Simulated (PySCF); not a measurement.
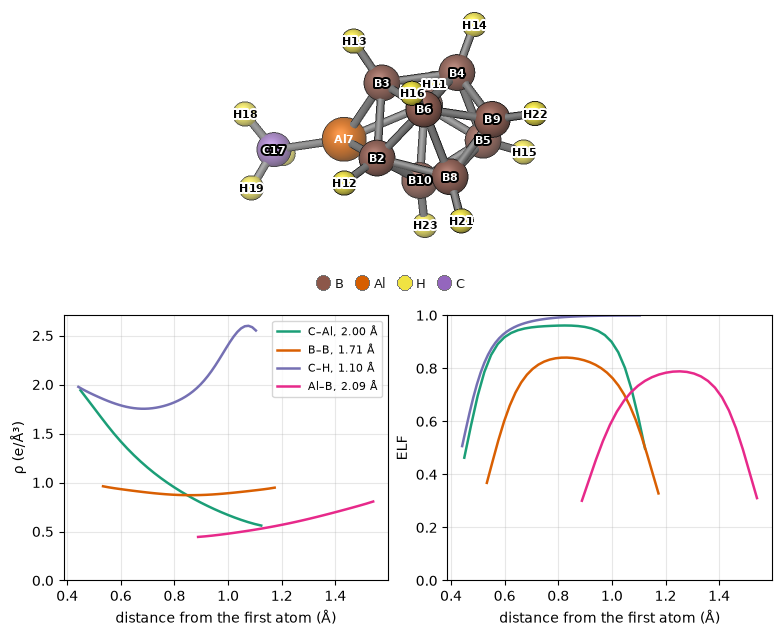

The picture shows: CH₁₂AlB₉ (charge −2). Electron density and ELF along straight lines between neighbouring atoms. The curves leave out the atomic cores. The structure is drawn too.

Geometry: PBE0-D3(BJ)/def2-SVP.

Computed with PySCF 2.14.0, PBE0/pcSseg-1 Al:pcSseg-2, SCF density, gas phase, non-relativistic.

```yaml
atoms:
  - { symbol: B, position_ang: [0.2188, -0.0905, -1.3123] }
  - { symbol: B, position_ang: [-0.2280, 0.2144, 1.2928] }
  - { symbol: B, position_ang: [1.3065, 0.1346, 0.2059] }
  - { symbol: B, position_ang: [1.1115, -1.4776, -0.5811] }
  - { symbol: B, position_ang: [-0.7070, -1.5793, -0.8795] }
  - { symbol: B, position_ang: [0.8024, -1.2661, 1.2272] }
  - { symbol: Al, position_ang: [-0.0596, 1.6612, -0.2073] }
  - { symbol: B, position_ang: [-1.0163, -1.3673, 0.9266] }
  - { symbol: B, position_ang: [0.0864, -2.5150, 0.3086] }
  - { symbol: B, position_ang: [-1.3148, -0.0109, -0.2261] }
  - { symbol: H, position_ang: [0.4050, 0.0983, -2.5096] }
  - { symbol: H, position_ang: [-0.4398, 0.6765, 2.4087] }
  - { symbol: H, position_ang: [2.4593, 0.5245, 0.3570] }
  - { symbol: H, position_ang: [2.0657, -1.9349, -1.1946] }
  - { symbol: H, position_ang: [-1.3578, -2.1234, -1.7600] }
  - { symbol: H, position_ang: [1.4843, -1.5308, 2.2067] }
  - { symbol: C, position_ang: [-0.1501, 3.6423, -0.4459] }
  - { symbol: H, position_ang: [0.8438, 4.1103, -0.3388] }
  - { symbol: H, position_ang: [-0.8163, 4.1046, 0.3029] }
  - { symbol: H, position_ang: [-0.5365, 3.9108, -1.4444] }
  - { symbol: H, position_ang: [-1.9418, -1.7210, 1.6430] }
  - { symbol: H, position_ang: [0.1318, -3.7228, 0.4554] }
  - { symbol: H, position_ang: [-2.4901, 0.2520, -0.4570] }
```

Question: What can be read from the curves?

Answer: C–Al (2.00 Å): the density is about 0.67 e/Å³ at the midpoint; the ELF peaks at about 0.95 between the atoms (a shared but strongly polarised pair).
B–B (1.71 Å): the density is about 0.87 e/Å³ at the midpoint; the ELF peaks at about 0.85 between the atoms: a covalent bond.
C–H (1.10 Å): ρ is about 1.8 e/Å³ halfway; the ELF climbs to about 1 towards the hydrogen, as it does in any bond to H: a covalent bond by its length.
Al–B (2.09 Å): ρ is about 0.5 e/Å³ halfway; the ELF peaks at about 0.80 in the valence shell of B, 0.8 Å from its nucleus, and is about 0.70 at the midpoint.

The PBE0/pcSseg-1 Al:pcSseg-2 NMR shielding run behind this (23 atoms in its input) needed 1.7 min on one thread of Arm Neoverse V1, with a peak memory of 1.4 GiB. The host was shared with other jobs.
